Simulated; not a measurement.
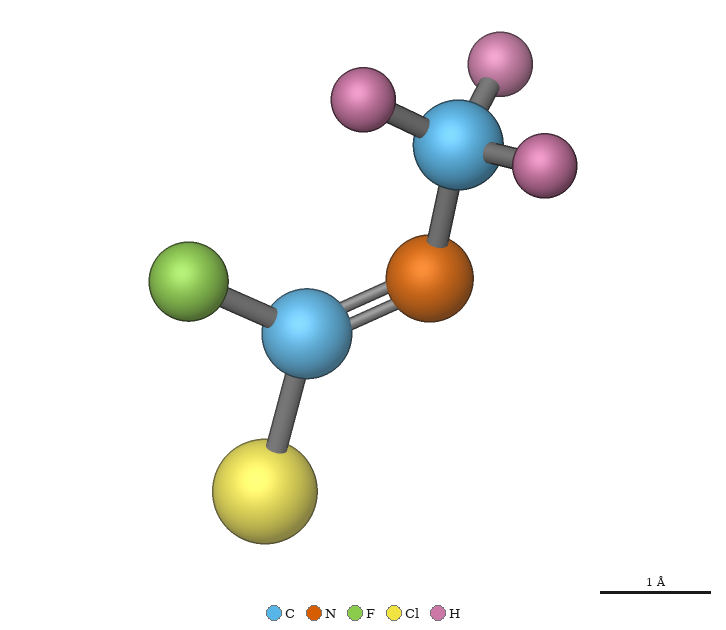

The structure as it stands in the input.

The calculation was set up as follows.

```yaml
crystal:
  periodic: [false, false, false]
  atoms:
    - {symbol: C, position_ang: [-1.051688, 0.314709, 0.018055]}
    - {symbol: N, position_ang: [0.334903, 0.581390, -0.279020]}
    - {symbol: C, position_ang: [1.206390, -0.268195, -0.073835]}
    - {symbol: F, position_ang: [1.010681, -1.491450, 0.424998]}
    - {symbol: Cl, position_ang: [2.867495, -0.023917, -0.400857]}
    - {symbol: H, position_ang: [-1.403422, 1.068511, 0.725621]}
    - {symbol: H, position_ang: [-1.241333, -0.680223, 0.428265]}
    - {symbol: H, position_ang: [-1.630925, 0.442074, -0.898925]}
basis:
  gaussian: {orbitals: "6-31G*"}
hamiltonian: {xc: {name: BLYP}, dispersion: d4}
md: {timestep: 2 fs, n_steps: 50, ensemble: nve, temperature: 700, initial_velocities: maxwell_boltzmann, seed: 957}
```

Command:

```sh
dft run in.yaml --threads 2 --pin off --events-out ev --progress --plain --max-ram 4352MiB
```

Result (its end):

```
mean field -18849.07238070 eV, -692.6906336305 hartree, gradient 1.4e-5 eV, S^2 0.000000; 1 other end points of the search recorded, 0 dependent functions left out
the calculation of the forces begins
reference -18849.07263972 eV, -692.6906431494 hartree; 24, 24 occupied and 61, 61 virtual orbitals, 993 factors
md step    50: t =   100.00 fs  T =   356.8 K  F+E_penalty+E_count = -18849.40767706 eV  E_kin = 0.276691 eV  conserved = -18849.13098617 eV  (51 SCF iters, 5 dispersion substeps)
Total energy: -18849.40793609 eV, -692.7029650636 hartree
Atom 0 at    -1.028825     0.372155     0.154547 Å, force    -1.975819    -0.053696     1.783957 eV/Å
Atom 1 at     0.318999     0.522479    -0.327578 Å, force    -0.807352     1.558193    -0.088586 eV/Å
Atom 2 at     1.196435    -0.319038    -0.136736 Å, force     0.517834    -0.859768     0.048737 eV/Å
Atom 3 at     0.939011    -1.582464     0.282931 Å, force     0.658980    -0.445453     0.236316 eV/Å
Atom 4 at     2.909133     0.035952    -0.351623 Å, force    -0.048328    -0.391361    -0.068491 eV/Å
Atom 5 at    -1.739208     0.947772    -0.480935 Å, force     0.392627    -0.142942     0.064464 eV/Å
Atom 6 at    -1.069842     0.941350     1.218736 Å, force     0.004499    -1.332856    -1.937547 eV/Å
Atom 7 at    -1.512968    -0.708931     0.261183 Å, force     1.257560     1.667884    -0.038849 eV/Å
Dipole moment:    -0.255994    -0.050601     0.108378 e Å
```

Self-consistency was reached.

Cost: the calculation behind this (8 atoms in its input) took 66 s of wall time on 2 threads of Arm Neoverse V1. The host was shared with other jobs. The program was a development build.
